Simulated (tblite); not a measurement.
## Run report: WCl$_{4}$O, geometry relaxation

WCl$_{4}$O, computed with GFN1-xTB, R-SCC (tblite 0.8.0).

The geometry comes from this level: GFN2-xTB.

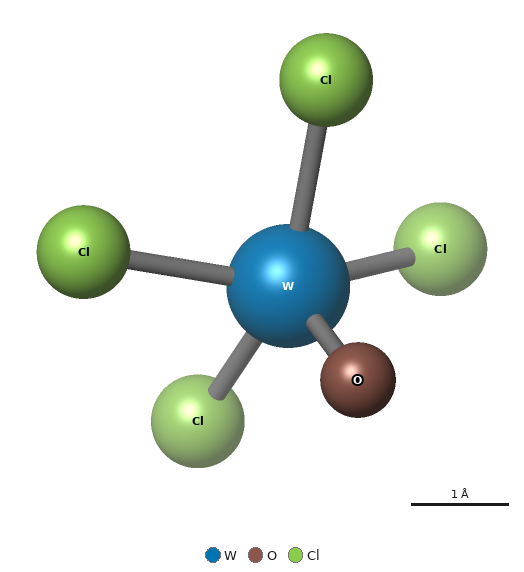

**Figure 1.** The starting structure (ball-and-stick view, seen at a tilt). Sticks mark near contacts.

Input file (xtb_job.py)
```python
import json
import numpy as np
from ase import Atoms
from ase.units import Bohr
from tblite.ase import TBLite
from ase.units import Debye
from ase.optimize import BFGS

molecule = Atoms(["W", "O", "Cl", "Cl", "Cl", "Cl"], positions=Bohr * np.array([
    [-0.001984, -0.003307, 0.261292],
    [0.007446, -0.008409, 3.419195],
    [4.112422, 0.024132, -0.921298],
    [-0.022148, 4.118526, -0.905954],
    [-4.117335, -0.019237, -0.919541],
    [0.021618, -4.111704, -0.933676],
]))
start = molecule.get_positions()

molecule.calc = TBLite(method="GFN1-xTB", charge=0, verbosity=0)
opt = BFGS(molecule, trajectory="opt.traj", logfile="-")
done = opt.run(fmax=0.02, steps=400)
print("converged:", done, "after", opt.nsteps, "steps")
print(f"Potential energy: {molecule.get_potential_energy():.6f} eV")
print(f"Dipole: {np.linalg.norm(molecule.get_dipole_moment()) / Debye:.4f} D")
print("Charges:", np.round(molecule.get_charges(), 4))
print("Final positions (angstrom):")
for a in molecule:
    print(f"{a.symbol:<2} {a.x:12.6f} {a.y:12.6f} {a.z:12.6f}")
print(f"largest displacement {np.linalg.norm(molecule.positions - start, axis=1).max():.4f} angstrom")
json.dump(dict(energy=molecule.get_potential_energy(), forces=molecule.get_forces().tolist(), dipole=molecule.get_dipole_moment().tolist(), charges=molecule.get_charges().tolist(),
               symbols=molecule.get_chemical_symbols(), start=start.tolist(), final=molecule.positions.tolist(), success=bool(done)), open("results.json", "w"))
```

Hardware: 1 thread of Intel Xeon @ 2.70GHz, 189 GiB of memory available, shared host.

Run as:
```bash
python xtb_job.py
```

Log
```
Step     Time          Energy          fmax
BFGS:    0 19:29:41     -659.272325        1.686829
BFGS:    1 19:29:41     -659.278832        1.373168
BFGS:    2 19:29:41     -659.292145        0.383790
BFGS:    3 19:29:41     -659.295010        0.249820
BFGS:    4 19:29:42     -659.297712        0.264127
BFGS:    5 19:29:42     -659.298908        0.129481
BFGS:    6 19:29:42     -659.300035        0.100757
BFGS:    7 19:29:42     -659.301108        0.113593
BFGS:    8 19:29:42     -659.301591        0.082196
BFGS:    9 19:29:42     -659.301678        0.021226
BFGS:   10 19:29:42     -659.301682        0.001776
converged: True after 10 steps
Potential energy: -659.301682 eV
Dipole: 2.7913 D
Charges: [ 1.8097 -0.6037 -0.3014 -0.3015 -0.3016 -0.3015]
Final positions (angstrom):
W      0.000209    -0.000259     0.091182
O      0.001618    -0.005425     1.777902
Cl     2.178837     0.012859    -0.468916
Cl    -0.012214     2.180660    -0.460136
Cl    -2.179279    -0.010237    -0.465939
Cl     0.010840    -2.177597    -0.474083
largest displacement 0.0471 angstrom
```

Trajectory as extended XYZ (Å, eV, eV/Å), 11 frames, from step=0 to step=10
```
6
Properties=species:S:1:pos:R:3:forces:R:3 step=0 energy=-659.27233
W    -0.0010   -0.0018    0.1383    0.0065   0.0438  -1.6863
O     0.0039   -0.0044    1.8094   -0.0069  -0.0083   1.0138
Cl    2.1762    0.0128   -0.4875   -0.2146  -0.0004   0.1643
Cl   -0.0117    2.1794   -0.4794   -0.0020  -0.2368   0.1694
Cl   -2.1788   -0.0102   -0.4866    0.2220   0.0012   0.1720
Cl    0.0114   -2.1758   -0.4941   -0.0050   0.2005   0.1668
6
Properties=species:S:1:pos:R:3:forces:R:3 step=1 energy=-659.27883
W    -0.0010   -0.0011    0.1142    0.0117   0.0199   1.0099
O     0.0038   -0.0046    1.8238   -0.0132  -0.0024  -1.3731
Cl    2.1731    0.0128   -0.4852   -0.0675   0.0001   0.0869
Cl   -0.0118    2.1761   -0.4770   -0.0025  -0.0808   0.0908
Cl   -2.1756   -0.0102   -0.4841    0.0754   0.0002   0.0946
Cl    0.0114   -2.1730   -0.4917   -0.0039   0.0630   0.0909
6
Properties=species:S:1:pos:R:3:forces:R:3 step=2 energy=-659.29215
W    -0.0008   -0.0009    0.1209    0.0070   0.0134  -0.0197
O     0.0037   -0.0046    1.8134   -0.0100  -0.0036  -0.3836
Cl    2.1724    0.0128   -0.4843   -0.0715  -0.0002   0.0969
Cl   -0.0118    2.1751   -0.4761   -0.0024  -0.0811   0.1000
Cl   -2.1748   -0.0102   -0.4832    0.0805   0.0000   0.1047
Cl    0.0113   -2.1722   -0.4908   -0.0038   0.0716   0.1017
6
Properties=species:S:1:pos:R:3:forces:R:3 step=3 energy=-659.29501
W    -0.0007   -0.0006    0.1192    0.0044   0.0034  -0.2498
O     0.0035   -0.0047    1.8069   -0.0084  -0.0033  -0.0858
Cl    2.1708    0.0128   -0.4823   -0.0265  -0.0002   0.0801
Cl   -0.0118    2.1734   -0.4740   -0.0022  -0.0311   0.0823
Cl   -2.1730   -0.0102   -0.4811    0.0358  -0.0004   0.0876
Cl    0.0113   -2.1707   -0.4887   -0.0031   0.0317   0.0855
6
Properties=species:S:1:pos:R:3:forces:R:3 step=4 energy=-659.29771
W    -0.0005   -0.0002    0.1125    0.0017  -0.0092  -0.2640
O     0.0031   -0.0048    1.7977   -0.0065  -0.0024   0.0797
Cl    2.1687    0.0127   -0.4785    0.0575   0.0001   0.0428
Cl   -0.0119    2.1710   -0.4701   -0.0019   0.0595   0.0437
Cl   -2.1706   -0.0102   -0.4769   -0.0492  -0.0008   0.0493
Cl    0.0111   -2.1685   -0.4847   -0.0017  -0.0470   0.0484
6
Properties=species:S:1:pos:R:3:forces:R:3 step=5 energy=-659.29891
W    -0.0003   -0.0002    0.1065    0.0011  -0.0091  -0.1291
O     0.0028   -0.0050    1.7924   -0.0053  -0.0019   0.0415
Cl    2.1687    0.0127   -0.4758    0.0949   0.0005   0.0192
Cl   -0.0120    2.1708   -0.4673   -0.0014   0.0975   0.0200
Cl   -2.1702   -0.0102   -0.4739   -0.0888  -0.0008   0.0246
Cl    0.0110   -2.1683   -0.4818   -0.0006  -0.0862   0.0238
6
Properties=species:S:1:pos:R:3:forces:R:3 step=6 energy=-659.30003
W    -0.0001   -0.0003    0.0997    0.0012  -0.0025   0.0200
O     0.0024   -0.0051    1.7869   -0.0037  -0.0015  -0.0315
Cl    2.1706    0.0128   -0.4729    0.1003   0.0009   0.0011
Cl   -0.0121    2.1726   -0.4644   -0.0005   0.1007   0.0021
Cl   -2.1717   -0.0102   -0.4707   -0.0977  -0.0003   0.0047
Cl    0.0109   -2.1698   -0.4786    0.0005  -0.0974   0.0037
6
Properties=species:S:1:pos:R:3:forces:R:3 step=7 energy=-659.30111
W     0.0001   -0.0004    0.0928    0.0010   0.0061   0.1134
O     0.0019   -0.0053    1.7808   -0.0016  -0.0011  -0.0773
Cl    2.1745    0.0128   -0.4699    0.0676   0.0011  -0.0097
Cl   -0.0122    2.1765   -0.4612    0.0007   0.0652  -0.0087
Cl   -2.1751   -0.0103   -0.4672   -0.0691   0.0005  -0.0082
Cl    0.0108   -2.1733   -0.4753    0.0015  -0.0718  -0.0095
6
Properties=species:S:1:pos:R:3:forces:R:3 step=8 energy=-659.30159
W     0.0002   -0.0004    0.0901    0.0002   0.0070   0.0819
O     0.0016   -0.0054    1.7776   -0.0004  -0.0008  -0.0518
Cl    2.1779    0.0128   -0.4686    0.0221   0.0009  -0.0076
Cl   -0.0123    2.1798   -0.4598    0.0013   0.0196  -0.0070
Cl   -2.1782   -0.0103   -0.4656   -0.0249   0.0008  -0.0073
Cl    0.0108   -2.1765   -0.4737    0.0017  -0.0276  -0.0081
6
Properties=species:S:1:pos:R:3:forces:R:3 step=9 energy=-659.30168
W     0.0002   -0.0003    0.0906   -0.0003   0.0031   0.0210
O     0.0016   -0.0054    1.7776   -0.0003  -0.0006  -0.0129
Cl    2.1789    0.0129   -0.4687    0.0013   0.0006  -0.0022
Cl   -0.0122    2.1807   -0.4599    0.0013   0.0005  -0.0020
Cl   -2.1793   -0.0103   -0.4657   -0.0034   0.0008  -0.0018
Cl    0.0108   -2.1776   -0.4739    0.0015  -0.0044  -0.0022
6
Properties=species:S:1:pos:R:3:forces:R:3 step=10 energy=-659.30168
W     0.0002   -0.0003    0.0912   -0.0005   0.0009   0.0015
O     0.0016   -0.0054    1.7779   -0.0004  -0.0005  -0.0010
Cl    2.1788    0.0129   -0.4689   -0.0010   0.0005  -0.0004
Cl   -0.0122    2.1807   -0.4601    0.0012  -0.0010  -0.0003
Cl   -2.1793   -0.0102   -0.4659   -0.0004   0.0006   0.0002
Cl    0.0108   -2.1776   -0.4741    0.0013  -0.0005   0.0000
```

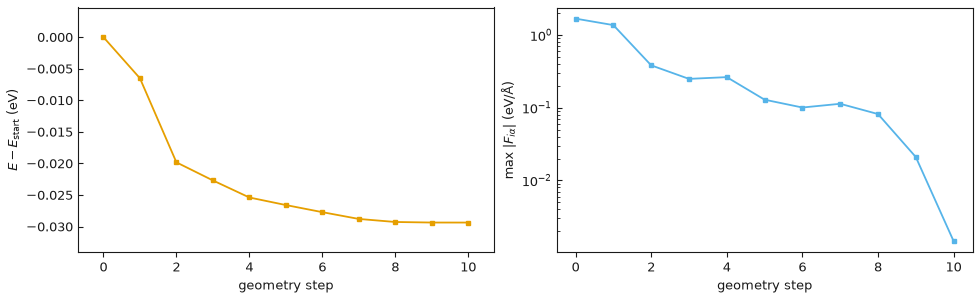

**Figure 2.** Progress of the relaxation, step by step (steps are counted from 0).

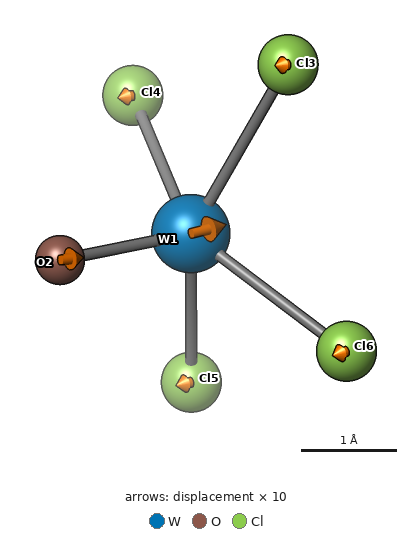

**Figure 3.** The starting structure with the displacements as orange arrows, magnified 10 times (ball-and-stick view, seen at a tilt). The two geometries are laid on each other by the best rigid fit. After 10 geometry steps the energy has fallen by 0.029 eV. The largest force component goes from 1.7 to 0.0015 eV/Å. The largest move after the best rigid fit is that of W1, 0.047 Å. By element the largest moves are W 0.047 Å, O 0.032 Å, Cl 0.021 Å. Among the contacts that change: W1–Cl3 2.265 → 2.250 Å, W1–O2 1.671 → 1.687 Å, W1–Cl6 2.264 → 2.250 Å. Among the angles that change: Cl3–W1–Cl5 148.0° → 151.2°. (Atoms are counted from 1 in the order of the input.)

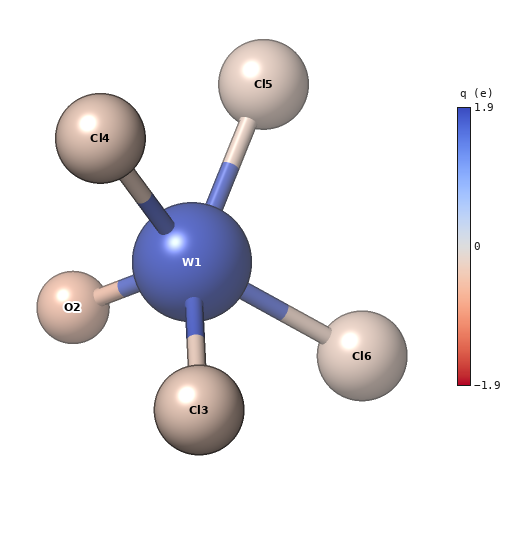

**Figure 4.** Mulliken charges, as the colour of each atom (ball-and-stick view, seen at a tilt; atoms are numbered from 1 in the order of the input). By element: W +1.81, O −0.60 and Cl −0.30 e.

Summary

- outcome: converged
- total energy: −24.228890 hartree
- largest force: 0.002 eV/Å
- dipole moment: 2.79 D
- wall time: 1.2 s
- peak memory: 0.11 GiB

Remarks

Settings chosen away from the usual ones: fmax.
